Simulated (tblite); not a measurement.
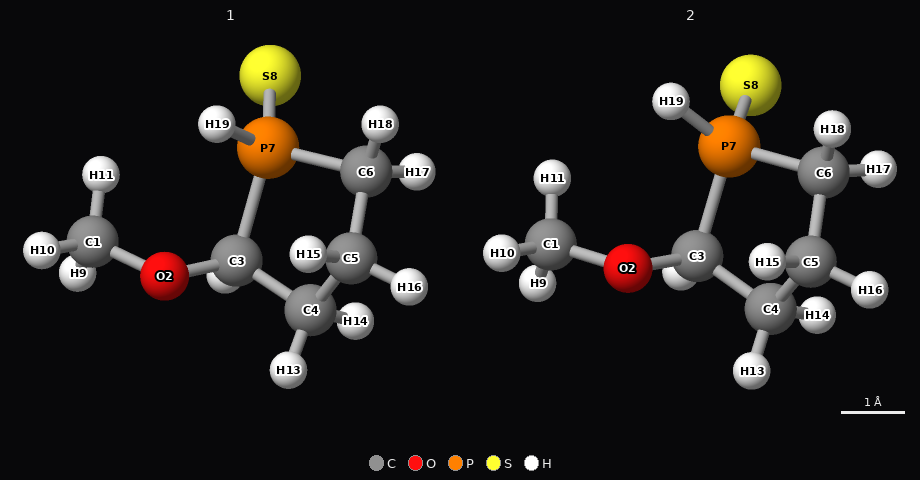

Two geometries of C₅H₁₁OPS, drawn at one scale. One is the start of a relaxation, the other its converged end. A ball-and-stick model, seen at a tilt.

All numbers below come from GFN2-xTB geometry optimisation, gas phase (tblite 0.8.0). 

> Which geometry has the lower energy?

Structure 1 is the relaxed one. The largest move after the best rigid fit is that of an H atom, 0.48 Å. By element the largest moves are H 0.48 Å, S 0.38 Å, O 0.18 Å, C 0.10 Å, P 0.03 Å. Some distances before and after: C–P 1.841 → 1.885 Å, C–O 1.445 → 1.402 Å, P–S 1.960 → 1.931 Å, C–H 1.084 → 1.103 Å. Among the angles between lasting bonds that change: C–P–H 111.8° → 100.2°, C–P–H 112.0° → 100.7°, S–P–H 109.0° → 117.6°. Over 85 geometry steps the energy falls by 26.2 kJ/mol. Cost: 1.1 s on 1 thread of Intel(R) Xeon(R) Platinum 8259CL CPU @ 2.50GHz, with other jobs on the host.
